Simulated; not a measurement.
## Molecular dynamics of BHClOF (part 1 of 2)

- system: BHClOF
- method: RKS PBE/def2-mTZVP

One setting was made poor on purpose. It belongs to a series of runs on one base structure; here: dynamics from the start. Figures and captions count atoms from 1; the log counts them from 0 in places.

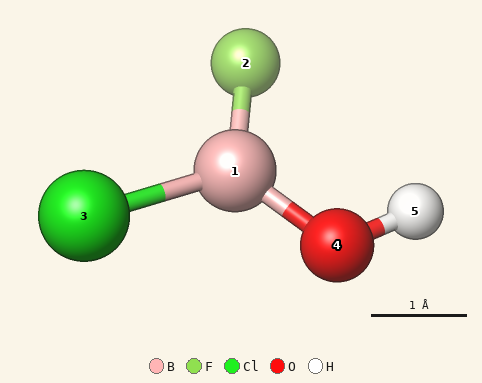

Fig. 1: The input geometry (ball-and-stick view, seen at a tilt; atoms are numbered from 1 in the order of the input).

Key numbers:

| quantity | value |
| --- | --- |
| outcome | finished |
| mean temperature over the second half | 95 K |
| trajectory | 40 steps, 80 fs |
| ensemble | nvt_langevin |
| temperature in the input | 200.0 K |
| time step | 2.0 fs |
| potential energy (last step) | −17974.7938 eV |
| mean-field energy (last step) | −17974.7938 eV |
| largest force (length of the vector) (last step) | 2.104 eV/Å |
| hardware | 1 thread of Arm Neoverse V2, 24 GiB of memory available, shared host |
| wall time | 66 s |
| peak memory | 0.13 GiB |

Remarks:

A deliberately poor setting: time step. So short a trajectory is not equilibrated. The logged temperature at the start can lie below the typed one, since it is counted over all degrees of freedom. The temperature stays far from the 200 K of the thermostat over the second half: the run isn't equilibrated.

Input:
```yaml
crystal:
  periodic: [false, false, false]
  atoms:
    - { symbol: B, position_ang: [0.03268, -0.10619, -0.076614] }
    - { symbol: F, position_ang: [-0.028604, -0.096881, 1.264474] }
    - { symbol: Cl, position_ang: [1.584307, 0.199376, -0.861954] }
    - { symbol: O, position_ang: [-1.064399, -0.343721, -0.837547] }
    - { symbol: H, position_ang: [-1.865083, -0.499284, -0.299859] }
basis:
  gaussian: { orbitals: def2-mTZVP }
hamiltonian:
  xc: pbe
md:
  timestep: 2.0
  n_steps: 40
  ensemble: nvt_langevin
  temperature: 200.0
  initial_velocities: maxwell_boltzmann
  seed: 757985
  friction: 0.001
```

Launch command:
```bash
dft run input.yaml --threads 1 --pin off --max-ram 2048MiB --backend cpu --events-out ev --progress --plain --runs-dir out
```

Log:
```
Engine: dft, aarch64-unknown-linux-gnu
Functional definition: PBE
  parameter kappa = 0.804
  parameter beta = 0.06672455060314922
  exchange = pbe_x(kappa = kappa, mu = beta*pi^2/3)
  correlation = pbe_c(beta = beta)
742 factors; their error is unknown
mean field evaluation 1: about -17968.8410 eV, gradient 6.3e1 eV
mean field evaluation 2: about -17945.5004 eV, gradient 1.3e2 eV
mean field evaluation 4: about -17974.7761 eV, gradient 9.8e0 eV
mean field evaluation 8: about -17974.9027 eV, gradient 1.6e-1 eV
mean field evaluation 16: about -17974.8901 eV, gradient 3.1e-5 eV
mean field -17974.89010250 eV, -660.5650274486 hartree, gradient 3.1e-5 eV, S^2 0.000000; 0 other end points of the search recorded, 0 dependent functions left out
the calculation of the forces begins
reference -17974.89013643 eV, -660.5650286955 hartree; 20, 20 occupied and 67, 67 virtual orbitals, 742 factors
md step     0: t =     0.00 fs  T =   160.0 K  F+E_penalty+E_count = -17974.89010250 eV  E_kin = 0.103408 eV  (25 SCF iters)
these checks for a lower state are left out or cut short: starts, cluster_reference, orbital_swaps, neighbouring_geometries, increment
742 factors; their error is unknown
mean field -17974.80960475 eV, -660.5620692110 hartree, gradient 1.0e-5 eV, S^2 0.000000; 0 other end points of the search recorded, 0 dependent functions left out
[... from here on the field's lines of each further geometry are left out, up to the last ...]
md step     1: t =     2.00 fs  T =    99.8 K  F+E_penalty+E_count = -17974.80960475 eV  E_kin = 0.064479 eV  (27 SCF iters)
md step     2: t =     4.00 fs  T =   127.9 K  F+E_penalty+E_count = -17974.85796402 eV  E_kin = 0.082657 eV  (28 SCF iters)
md step     3: t =     6.00 fs  T =    52.6 K  F+E_penalty+E_count = -17974.78980287 eV  E_kin = 0.033975 eV  (29 SCF iters)
md step     4: t =     8.00 fs  T =   109.5 K  F+E_penalty+E_count = -17974.85161467 eV  E_kin = 0.070800 eV  (27 SCF iters)
md step     5: t =    10.00 fs  T =    67.1 K  F+E_penalty+E_count = -17974.79017917 eV  E_kin = 0.043378 eV  (29 SCF iters)
md step     6: t =    12.00 fs  T =   116.8 K  F+E_penalty+E_count = -17974.85838952 eV  E_kin = 0.075497 eV  (29 SCF iters)
md step     7: t =    14.00 fs  T =    44.6 K  F+E_penalty+E_count = -17974.78981125 eV  E_kin = 0.028835 eV  (28 SCF iters)
md step     8: t =    16.00 fs  T =    75.0 K  F+E_penalty+E_count = -17974.83451289 eV  E_kin = 0.048473 eV  (28 SCF iters)
md step     9: t =    18.00 fs  T =    12.7 K  F+E_penalty+E_count = -17974.75374120 eV  E_kin = 0.008194 eV  (29 SCF iters)
md step    10: t =    20.00 fs  T =    81.1 K  F+E_penalty+E_count = -17974.83919429 eV  E_kin = 0.052417 eV  (26 SCF iters)
md step    11: t =    22.00 fs  T =    50.3 K  F+E_penalty+E_count = -17974.79106931 eV  E_kin = 0.032517 eV  (29 SCF iters)
md step    12: t =    24.00 fs  T =   113.6 K  F+E_penalty+E_count = -17974.85614912 eV  E_kin = 0.073449 eV  (28 SCF iters)
md step    13: t =    26.00 fs  T =    63.2 K  F+E_penalty+E_count = -17974.78396518 eV  E_kin = 0.040873 eV  (29 SCF iters)
md step    14: t =    28.00 fs  T =   107.3 K  F+E_penalty+E_count = -17974.85180951 eV  E_kin = 0.069323 eV  (29 SCF iters)
md step    15: t =    30.00 fs  T =    59.8 K  F+E_penalty+E_count = -17974.79079038 eV  E_kin = 0.038620 eV  (28 SCF iters)
md step    16: t =    32.00 fs  T =   131.9 K  F+E_penalty+E_count = -17974.85667213 eV  E_kin = 0.085242 eV  (29 SCF iters)
md step    17: t =    34.00 fs  T =    98.0 K  F+E_penalty+E_count = -17974.81049854 eV  E_kin = 0.063335 eV  (27 SCF iters)
md step    18: t =    36.00 fs  T =   140.5 K  F+E_penalty+E_count = -17974.88075189 eV  E_kin = 0.090811 eV  (28 SCF iters)
md step    19: t =    38.00 fs  T =    82.0 K  F+E_penalty+E_count = -17974.82169710 eV  E_kin = 0.053015 eV  (28 SCF iters)
md step    20: t =    40.00 fs  T =   106.7 K  F+E_penalty+E_count = -17974.85211988 eV  E_kin = 0.068980 eV  (27 SCF iters)
md step    21: t =    42.00 fs  T =    68.8 K  F+E_penalty+E_count = -17974.80858127 eV  E_kin = 0.044457 eV  (29 SCF iters)
md step    22: t =    44.00 fs  T =   107.1 K  F+E_penalty+E_count = -17974.86012249 eV  E_kin = 0.069236 eV  (27 SCF iters)
md step    23: t =    46.00 fs  T =    80.7 K  F+E_penalty+E_count = -17974.83053455 eV  E_kin = 0.052178 eV  (27 SCF iters)
md step    24: t =    48.00 fs  T =   111.9 K  F+E_penalty+E_count = -17974.85610853 eV  E_kin = 0.072318 eV  (28 SCF iters)
md step    25: t =    50.00 fs  T =    84.4 K  F+E_penalty+E_count = -17974.82956101 eV  E_kin = 0.054535 eV  (27 SCF iters)
md step    26: t =    52.00 fs  T =    90.6 K  F+E_penalty+E_count = -17974.84470349 eV  E_kin = 0.058566 eV  (27 SCF iters)
md step    27: t =    54.00 fs  T =    71.0 K  F+E_penalty+E_count = -17974.81549103 eV  E_kin = 0.045862 eV  (28 SCF iters)
md step    28: t =    56.00 fs  T =    85.2 K  F+E_penalty+E_count = -17974.82323315 eV  E_kin = 0.055063 eV  (27 SCF iters)
md step    29: t =    58.00 fs  T =    97.4 K  F+E_penalty+E_count = -17974.83483144 eV  E_kin = 0.062949 eV  (29 SCF iters)
md step    30: t =    60.00 fs  T =    99.4 K  F+E_penalty+E_count = -17974.83423264 eV  E_kin = 0.064274 eV  (26 SCF iters)
md step    31: t =    62.00 fs  T =    95.6 K  F+E_penalty+E_count = -17974.82090402 eV  E_kin = 0.061793 eV  (26 SCF iters)
md step    32: t =    64.00 fs  T =    82.8 K  F+E_penalty+E_count = -17974.80563654 eV  E_kin = 0.053512 eV  (29 SCF iters)
md step    33: t =    66.00 fs  T =    94.2 K  F+E_penalty+E_count = -17974.82376653 eV  E_kin = 0.060851 eV  (28 SCF iters)
md step    34: t =    68.00 fs  T =    98.1 K  F+E_penalty+E_count = -17974.80738060 eV  E_kin = 0.063432 eV  (27 SCF iters)
md step    35: t =    70.00 fs  T =   129.8 K  F+E_penalty+E_count = -17974.82438431 eV  E_kin = 0.083919 eV  (28 SCF iters)
md step    36: t =    72.00 fs  T =   100.9 K  F+E_penalty+E_count = -17974.79775387 eV  E_kin = 0.065216 eV  (28 SCF iters)
md step    37: t =    74.00 fs  T =   111.7 K  F+E_penalty+E_count = -17974.83708587 eV  E_kin = 0.072223 eV  (26 SCF iters)
md step    38: t =    76.00 fs  T =    75.2 K  F+E_penalty+E_count = -17974.78786485 eV  E_kin = 0.048583 eV  (26 SCF iters)
md step    39: t =    78.00 fs  T =   116.6 K  F+E_penalty+E_count = -17974.82708348 eV  E_kin = 0.075327 eV  (28 SCF iters)
the calculation of the forces begins
reference -17974.79383292 eV, -660.5614896068 hartree; 20, 20 occupied and 67, 67 virtual orbitals, 742 factors
742 factors; their error is unknown
mean field -17974.79379882 eV, -660.5614883536 hartree, gradient 9.0e-6 eV, S^2 0.000000; 1 other end points of the search recorded, 0 dependent functions left out
the calculation of the forces begins
reference -17974.79383292 eV, -660.5614896068 hartree; 20, 20 occupied and 67, 67 virtual orbitals, 742 factors
md step    40: t =    80.00 fs  T =    89.4 K  F+E_penalty+E_count = -17974.79379882 eV  E_kin = 0.057804 eV  (26 SCF iters)
```

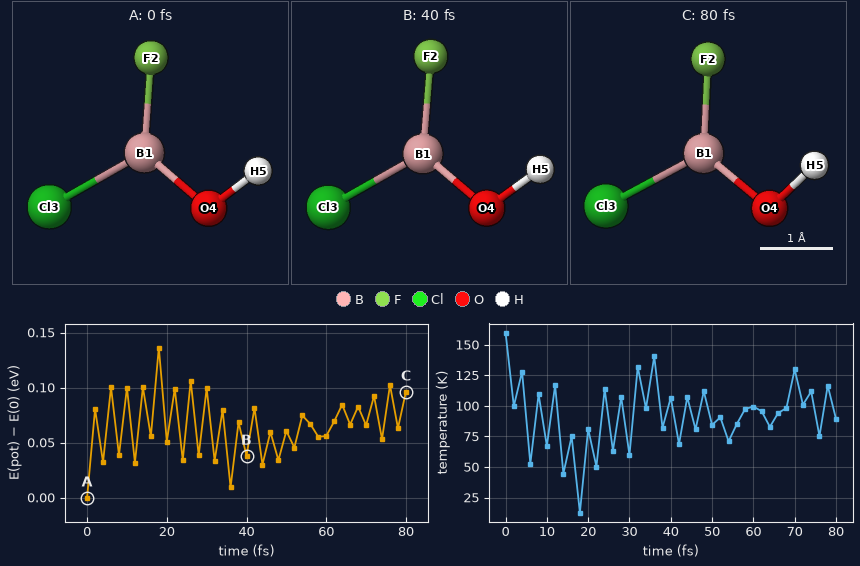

Fig. 2: Frames of the molecular dynamics (ball-and-stick, seen at a tilt) above the curves, on which the letters mark them. The trajectory kept here has 41 frames over 80 fs. The temperature starts at 160 K, ranges from 13 to 160 K and averages 95 K over the second half. The potential energy ends 0.096 eV above its first value. After an unweighted best fit of the last frame on the first, the root-mean-square displacement is 0.05 Å.

```
Total energy: -17974.79383292 eV, -660.5614896068 hartree
Atom 0 at     0.006352    -0.118225    -0.030903 Å, force    -0.461292     0.199757    -0.874428 eV/Å
Atom 1 at     0.040053    -0.224263     1.293342 Å, force    -0.090587    -0.092178     0.502750 eV/Å
Atom 2 at     1.553922     0.215046    -0.853052 Å, force    -0.429646    -0.156540    -0.012030 eV/Å
Atom 3 at    -1.180069    -0.210644    -0.735517 Å, force    -0.645186     0.030149     1.718105 eV/Å
Atom 4 at    -1.975278    -0.268500    -0.082337 Å, force     1.626711     0.018812    -1.334397 eV/Å
Dipole moment:    -0.377085    -0.039629     0.147499 e Å
```

Trajectory as extended XYZ (Å, eV, eV/Å), 41 frames, from step=0 to step=40:
```
5
Properties=species:S:1:pos:R:3:forces:R:3 step=0 time_fs=0.0 energy=-17974.89010 temperature=160.0
B     0.0327   -0.1062   -0.0766   -0.0036  -0.0008  -0.0063
F    -0.0286   -0.0969    1.2645    0.0013   0.0003   0.0042
Cl    1.5843    0.1994   -0.8620    0.0018   0.0004   0.0012
O    -1.0644   -0.3437   -0.8375   -0.0012  -0.0003   0.0012
H    -1.8651   -0.4993   -0.2999    0.0017   0.0004  -0.0003
5
Properties=species:S:1:pos:R:3:forces:R:3 step=1 time_fs=2.0 energy=-17974.80960 temperature=99.8
B     0.0380   -0.1082   -0.0633   -0.2576  -0.0382  -0.8594
F    -0.0252   -0.0991    1.2644   -0.0570  -0.0093   0.4341
Cl    1.5792    0.1996   -0.8623    0.1017   0.0037   0.0162
O    -1.0634   -0.3419   -0.8432    2.7081   0.4833  -1.1313
H    -1.8197   -0.4659   -0.3242   -2.4952  -0.4395   1.5404
5
Properties=species:S:1:pos:R:3:forces:R:3 step=2 time_fs=4.0 energy=-17974.85796 temperature=127.9
B     0.0423   -0.1108   -0.0528   -0.4822  -0.0570  -1.3733
F    -0.0221   -0.1010    1.2651   -0.0842  -0.0147   0.8173
Cl    1.5741    0.1998   -0.8624    0.2274   0.0108  -0.0008
O    -1.0557   -0.3388   -0.8516   -0.2667   0.0307   1.0981
H    -1.8701   -0.4486   -0.2878    0.6057   0.0302  -0.5413
5
Properties=species:S:1:pos:R:3:forces:R:3 step=3 time_fs=6.0 energy=-17974.78980 temperature=52.6
B     0.0451   -0.1135   -0.0470   -0.5806  -0.0468  -1.5725
F    -0.0194   -0.1028    1.2671   -0.1068  -0.0230   0.9601
Cl    1.5695    0.2002   -0.8626    0.3395   0.0167  -0.0216
O    -1.0489   -0.3359   -0.8575   -1.3678  -0.0645   1.9245
H    -1.8961   -0.4286   -0.2721    1.7157   0.1177  -1.2906
5
Properties=species:S:1:pos:R:3:forces:R:3 step=4 time_fs=8.0 energy=-17974.85161 temperature=109.5
B     0.0458   -0.1156   -0.0464   -0.4831  -0.0104  -1.4477
F    -0.0172   -0.1047    1.2713   -0.1352  -0.0336   0.7873
Cl    1.5658    0.2005   -0.8627    0.4250   0.0203  -0.0294
O    -1.0452   -0.3332   -0.8589    0.0841   0.1176   0.9678
H    -1.8559   -0.4005   -0.3049    0.1092  -0.0940  -0.2779
5
Properties=species:S:1:pos:R:3:forces:R:3 step=5 time_fs=10.0 energy=-17974.79018 temperature=67.1
B     0.0448   -0.1178   -0.0509   -0.2669   0.0482  -0.9099
F    -0.0153   -0.1065    1.2775   -0.1522  -0.0449   0.3427
Cl    1.5628    0.2006   -0.8624    0.5035   0.0234  -0.0479
O    -1.0411   -0.3303   -0.8581    2.4524   0.2605  -0.7848
H    -1.8130   -0.3747   -0.3460   -2.5368  -0.2873   1.4000
5
Properties=species:S:1:pos:R:3:forces:R:3 step=6 time_fs=12.0 energy=-17974.85839 temperature=116.8
B     0.0428   -0.1201   -0.0591   -0.0599   0.1227   0.0136
F    -0.0134   -0.1081    1.2843   -0.1355  -0.0515  -0.1707
Cl    1.5604    0.2008   -0.8619    0.6011   0.0311  -0.1019
O    -1.0310   -0.3270   -0.8595   -0.8005   0.0194   0.6071
H    -1.8683   -0.3613   -0.3328    0.3948  -0.1216  -0.3480
5
Properties=species:S:1:pos:R:3:forces:R:3 step=7 time_fs=14.0 energy=-17974.78981 temperature=44.6
B     0.0402   -0.1218   -0.0674    0.2170   0.2018   0.8645
F    -0.0115   -0.1099    1.2901   -0.1268  -0.0576  -0.6086
Cl    1.5587    0.2008   -0.8616    0.6673   0.0369  -0.1444
O    -1.0230   -0.3239   -0.8592   -2.5844  -0.1127   0.9363
H    -1.9092   -0.3537   -0.3329    1.8270  -0.0685  -1.0478
5
Properties=species:S:1:pos:R:3:forces:R:3 step=8 time_fs=16.0 energy=-17974.83451 temperature=75.0
B     0.0385   -0.1226   -0.0723    0.4590   0.2536   1.3139
F    -0.0099   -0.1118    1.2943   -0.1353  -0.0641  -0.8914
Cl    1.5579    0.2009   -0.8615    0.6903   0.0391  -0.1509
O    -1.0212   -0.3207   -0.8566   -1.4420  -0.1057  -0.0721
H    -1.8805   -0.3494   -0.3713    0.4280  -0.1229  -0.1996
5
Properties=species:S:1:pos:R:3:forces:R:3 step=9 time_fs=18.0 energy=-17974.75374 temperature=12.7
B     0.0388   -0.1225   -0.0727    0.4965   0.2616   1.3569
F    -0.0087   -0.1137    1.2964   -0.1411  -0.0693  -0.9873
Cl    1.5579    0.2013   -0.8617    0.6869   0.0386  -0.1374
O    -1.0226   -0.3173   -0.8544    1.7252   0.0227  -1.7384
H    -1.8327   -0.3492   -0.4153   -2.7676  -0.2537   1.5062
5
Properties=species:S:1:pos:R:3:forces:R:3 step=10 time_fs=20.0 energy=-17974.83919 temperature=81.1
B     0.0413   -0.1217   -0.0683    0.2630   0.2311   1.2063
F    -0.0081   -0.1159    1.2963   -0.1119  -0.0648  -0.8445
Cl    1.5587    0.2017   -0.8627    0.6817   0.0393  -0.1309
O    -1.0203   -0.3135   -0.8560   -1.1075  -0.1065  -0.2321
H    -1.8880   -0.3593   -0.4001    0.2747  -0.0991   0.0013
5
Properties=species:S:1:pos:R:3:forces:R:3 step=11 time_fs=22.0 energy=-17974.79107 temperature=50.3
B     0.0447   -0.1200   -0.0592   -0.0881   0.1653   0.6823
F    -0.0078   -0.1188    1.2945   -0.0855  -0.0575  -0.5161
Cl    1.5602    0.2019   -0.8640    0.6292   0.0351  -0.0976
O    -1.0211   -0.3101   -0.8576   -2.4551  -0.1963   0.7409
H    -1.9331   -0.3747   -0.3830    1.9995   0.0534  -0.8096
```
